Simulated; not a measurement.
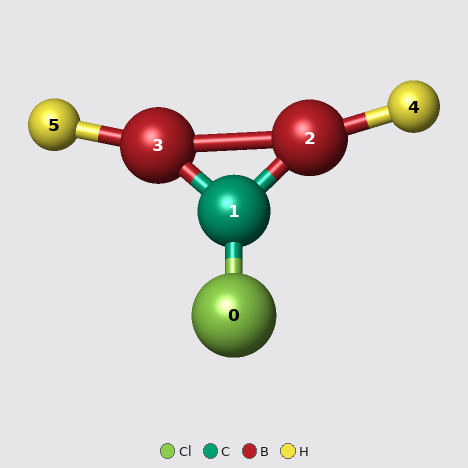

The picture shows the input geometry. Atoms are numbered from 0, in the order of the input.

The calculation was set up as follows.

```yaml
crystal:
  periodic: [false, false, false]
  atoms:
    - {symbol: Cl, position_ang: [-0.742721, -1.533470, 0.121878]}
    - {symbol: C, position_ang: [-0.197498, -0.407831, 0.032556]}
    - {symbol: B, position_ang: [0.936032, -0.041458, -0.199837]}
    - {symbol: B, position_ang: [-0.602201, 0.730732, 0.145010]}
    - {symbol: H, position_ang: [2.128213, -0.290152, -0.458961]}
    - {symbol: H, position_ang: [-1.521826, 1.542178, 0.359354]}
basis:
  gaussian: {orbitals: def2-SVPD}
total_charge: -1
hamiltonian: {xc: pbe, dispersion: d4}
relax: {f_tol: 0.03, max_steps: 250}
```

Command:

```sh
dft run in.yaml --threads 2 --pin off --events-out ev --progress --plain --max-ram 4352MiB
```

Output (its end):

```
891 factors; their error is unknown
mean field -14930.33498732 eV, -548.6796906394 hartree, gradient 1.5e-5 eV, S^2 0.000000; 1 other end points of the search recorded, 0 dependent functions left out
the calculation of the forces begins
reference -14930.33502875 eV, -548.6796921618 hartree; 18, 18 occupied and 85, 85 virtual orbitals, 891 factors
Total energy: -14930.46927038 eV, -548.6846254510 hartree
Atom 0 at    -1.092616    -2.256328     0.179375 Å, force    -0.004358    -0.009107     0.000918 eV/Å
Atom 1 at    -0.282430    -0.583258     0.046402 Å, force     0.000882     0.002249    -0.000883 eV/Å
Atom 2 at     0.963709     0.125411    -0.201888 Å, force    -0.023670     0.015612     0.005974 eV/Å
Atom 3 at    -0.489077     0.854807     0.123825 Å, force     0.026800    -0.009742    -0.005412 eV/Å
Atom 4 at     2.152201     0.075167    -0.455431 Å, force     0.008747    -0.003808    -0.002236 eV/Å
Atom 5 at    -1.251788     1.784201     0.307718 Å, force    -0.008402     0.004796     0.001639 eV/Å
Dipole moment:    -0.246611    -0.509262     0.040475 e Å
```

The run behind this (6 atoms in its input) needed 15 s (wall time) on 2 threads of Arm Neoverse V1. The host was shared with other jobs. The program was a development build.
